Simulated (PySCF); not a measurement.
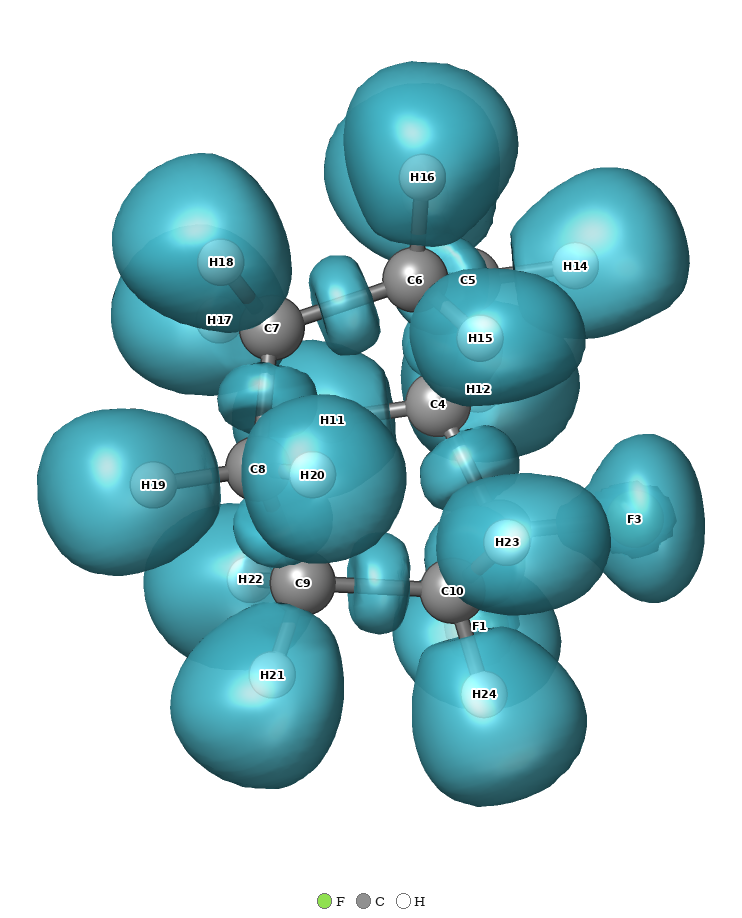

Figure 1: C$_{8}$H$_{14}$F$_{2}$. Isosurface of the ELF at 0.75 (cyan), seen at an oblique angle. Only the valence region is drawn (cores and ρ < 0.01 e/Å³ removed).

Geometry: GFN2-xTB.

Method: PBE0/pcSseg-1, SCF density, gas phase, non-relativistic (PySCF).

```yaml
atoms:
  - { symbol: F, position_ang: [-1.7841, 2.1573, -1.0175] }
  - { symbol: C, position_ang: [-1.3335, 1.2729, -0.0625] }
  - { symbol: F, position_ang: [-2.1550, 1.5016, 1.0116] }
  - { symbol: C, position_ang: [-1.5869, -0.1278, -0.6030] }
  - { symbol: C, position_ang: [-1.3703, -1.2677, 0.3885] }
  - { symbol: C, position_ang: [0.0563, -1.4518, 0.9136] }
  - { symbol: C, position_ang: [1.1537, -1.3727, -0.1561] }
  - { symbol: C, position_ang: [1.9325, -0.0549, -0.1722] }
  - { symbol: C, position_ang: [1.1821, 1.1975, -0.6319] }
  - { symbol: C, position_ang: [0.0858, 1.6801, 0.3234] }
  - { symbol: H, position_ang: [-0.9739, -0.2599, -1.4934] }
  - { symbol: H, position_ang: [-2.6335, -0.1429, -0.9201] }
  - { symbol: H, position_ang: [-1.6759, -2.1862, -0.1185] }
  - { symbol: H, position_ang: [-2.0392, -1.1253, 1.2397] }
  - { symbol: H, position_ang: [0.2624, -0.7256, 1.6991] }
  - { symbol: H, position_ang: [0.0905, -2.4349, 1.3884] }
  - { symbol: H, position_ang: [0.7318, -1.5674, -1.1428] }
  - { symbol: H, position_ang: [1.8819, -2.1645, 0.0341] }
  - { symbol: H, position_ang: [2.7875, -0.1839, -0.8412] }
  - { symbol: H, position_ang: [2.3321, 0.1259, 0.8289] }
  - { symbol: H, position_ang: [1.9227, 1.9952, -0.7211] }
  - { symbol: H, position_ang: [0.7663, 1.0452, -1.6290] }
  - { symbol: H, position_ang: [0.2786, 1.3365, 1.3388] }
  - { symbol: H, position_ang: [0.0764, 2.7730, 0.3507] }
```

### What do the ELF domains correspond to?

The surface consists of eight regions between bonded C–C atoms (shared pairs), 14 regions around hydrogen nuclei and two regions on F in which the atom's valence shell and bonds are merged. Profiles from the grid: C–F (1.37 Å): the ELF peaks at about 0.85 between the atoms: a polar covalent bond. C–C (1.52 Å): the ELF peaks at about 0.95 between the atoms; a shared electron pair.

Cost: the PBE0/pcSseg-1 NMR shielding run behind this (24 atoms in its input) needed 1.9 min on one thread of Arm Neoverse N1, with a peak memory of 1 GiB. The host was shared with other jobs.
